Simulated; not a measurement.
# Layer-resolved density of states of Ba/Co(0001)

The density of states of Ba/Co(0001), projected onto the atoms of each layer (PBE, 7 × 7 k-points in the plane). Symbols along the top name the layers, the dashed line is the Fermi level. The brightest or darkest 1 % of values share one colour.

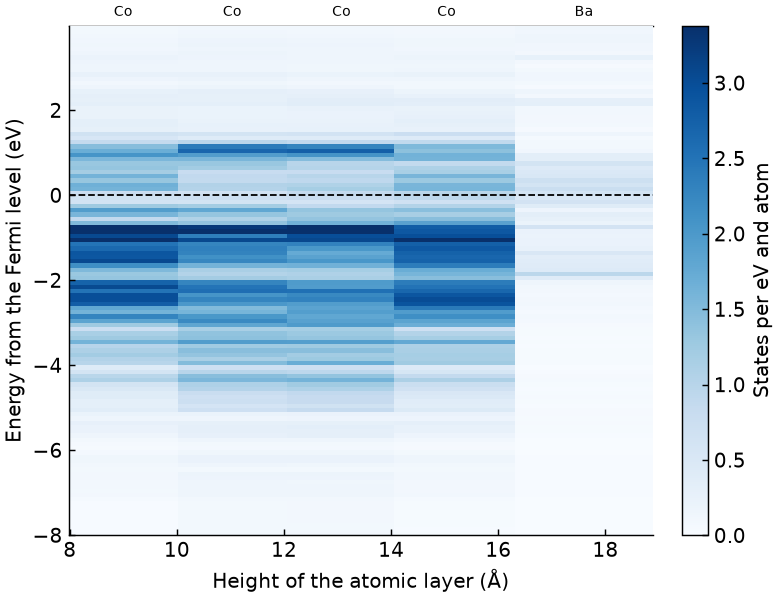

The filled Ba states in this window gather around −1.6 eV: 51 % of them lie within 0.75 eV of it. Within 1 eV of the Fermi level the Co layer at 9.0 Å has the most states, 1.65 per eV and atom, and the Ba layer at 17.6 Å (one atom a cell, where full layers have four) the fewest, 0.46. There is one Ba atom to 21.8 Å² of surface. Ba sits on the upper face alone, at bridge sites; whether it would rather sit elsewhere isn't told here. The lower face is bare.

Unless a measurement is named, the values are calculated.

Cost of the run (relaxation of atoms and DOS, PBE, spin-polarised, BaCo16, 17 atoms, k-mesh 7×7×1, cutoff 420 eV): 32 min of wall time on 4 threads of Arm Neoverse V1, shared host.
